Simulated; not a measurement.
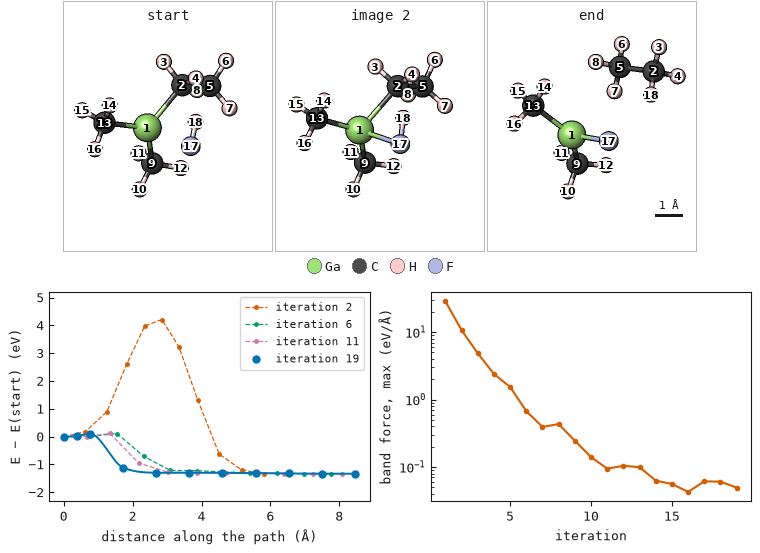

A nudged-elastic-band calculation for C₄H₁₂FGa. Images are numbered from 0 (start) to 10 (end). The plot follows the band through its iterations. The picture is a ball-and-stick view, seen from a free direction.

Computed with RKS PBE/def2-SVP. Settings: 9 movable images; climbing image; force threshold 0.05 eV/Å; iteration limit 60; starting path by straight interpolation.

Question: Did the band converge, and can the barrier be trusted?

Answer: The run is converged, with reservations. The band converged in 19 iterations. The largest component of the band force went from 29 to 0.049 eV/Å. The climbing image converged on the top of the path. Its curvatures weren't checked. The straight starting path can push atoms close together and costs iterations. The first iteration put the highest image at 17.84 eV. The energy climbs by 0.10 eV to image 2 and then falls by 1.43 eV, so the end point sits at −1.33 eV.

The run took 5.3 min on 4 threads of Arm Neoverse V2, with other jobs on the host, peak memory 0.27 GiB.
